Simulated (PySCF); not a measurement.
**SeCl2 (SMILES Cl[Se]Cl) at PBE/cc-pVDZ**

Aim: the vertical ionisation energy of SeCl2 at PBE/cc-pVDZ, from 2 runs. 

Program for the calculation: PySCF 2.14.0.

## (1) The structure to begin with

SeCl2: 3 atoms, total charge 0, spin state singlet. As SMILES, `Cl[Se]Cl`. Geometry: a GFN2-xTB relaxation, a rough one for these elements and not checked as a minimum.

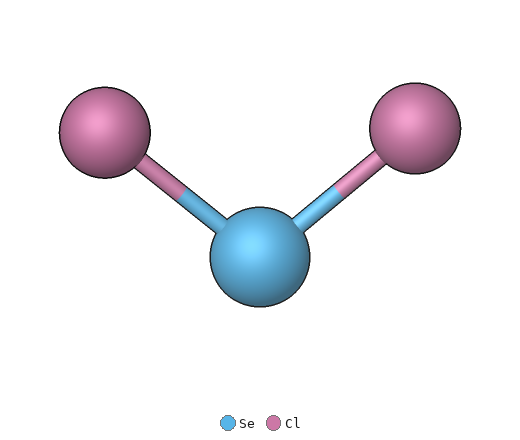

The structure, seen from a chosen angle (selenium blue, chlorine pink).

## (2) The energy at PBE/cc-pVDZ

mol.xyz

```xyz
3

Se     0.005070    -0.006990    -0.914770
Cl     1.633290    -0.018680     0.466420
Cl    -1.638360     0.025670     0.448350
```

calc.py

```python
# SeCl2
from pyscf import gto, dft

system = gto.M(
    atom='mol.xyz',
    basis='cc-pvdz',
    verbose=3,
    max_memory=1860,
    charge=0,
)

calc0 = dft.RKS(system, xc='pbe')
calc0.grids.level = 4
calc0.conv_tol = 1e-10
calc0.kernel()
if not calc0.converged:
    calc0 = calc0.newton().run(calc0.mo_coeff, calc0.mo_occ)

etot = calc0.e_tot
print('Final energy', etot)
```

On the command line:

```bash
$ OMP_NUM_THREADS=1 python calc.py
```

What it wrote:

```text
converged SCF energy = -3321.20118385263
Final energy -3321.2011838526278
```

It took 6.6 s on 1 thread of Arm Neoverse V1, shared host; peak memory 0.3 GiB.

## (3) The doublet cation at the same level

calc.py

```python
from pyscf import gto, dft

mol = gto.M(
    atom=[
    ('Se', (0.005070, -0.006990, -0.914770)),
    ('Cl', (1.633290, -0.018680, 0.466420)),
    ('Cl', (-1.638360, 0.025670, 0.448350)),
],
    spin=1,
    basis='cc-pvdz',
    charge=1,
    max_memory=1860,
    verbose=3,
)

myscf = dft.UKS(mol)
myscf.xc = 'pbe'
myscf.conv_tol = 1e-10
myscf.grids.level = 4
myscf.kernel()
if not myscf.converged:
    myscf = myscf.newton().run(myscf.mo_coeff, myscf.mo_occ)

etot = myscf.e_tot
print('Final energy', etot)
```

On the command line:

```bash
$ OMP_NUM_THREADS=1 python calc.py
```

What it wrote:

```text
WARN: HOMO -0.227381044428864 >= LUMO -0.227381044428865

converged SCF energy = -3320.87126404204  <S^2> = 0.75109024  2S+1 = 2.0010899
Final energy -3320.8712640420426
```

Wall time 11 s (1 thread of Arm Neoverse V1, shared host); peak memory 0.32 GiB.

## (4) What came out

Level: PBE/cc-pVDZ.

| quantity | value |
| --- | --- |
| singlet SeCl2: total energy | -3321.20118 Eh |
| singlet SeCl2: dipole moment | 1.06 D |
| singlet SeCl2: HOMO energy | -5.62 eV |
| singlet SeCl2: LUMO energy | -3.29 eV |
| singlet SeCl2: HOMO–LUMO gap | 2.33 eV |
| doublet cation: total energy | -3320.87126 Eh |
| doublet cation: HOMO energy (highest over α and β) | -13.16 eV |
| doublet cation: LUMO energy (lowest over α and β) | -12.31 eV |
| doublet cation: ⟨S²⟩ | 0.751 |
| vertical ionisation energy (to the doublet cation) | 8.978 eV |

**Reading.** Removing an electron at fixed nuclei costs 8.98 eV (866 kJ/mol). −ε(HOMO) before ionisation, 5.62 eV, is 3.36 eV below this ionisation energy. Mulliken charges (singlet SeCl2) run from -0.12 on Cl3 to +0.25 on Se1; they depend strongly on the basis.
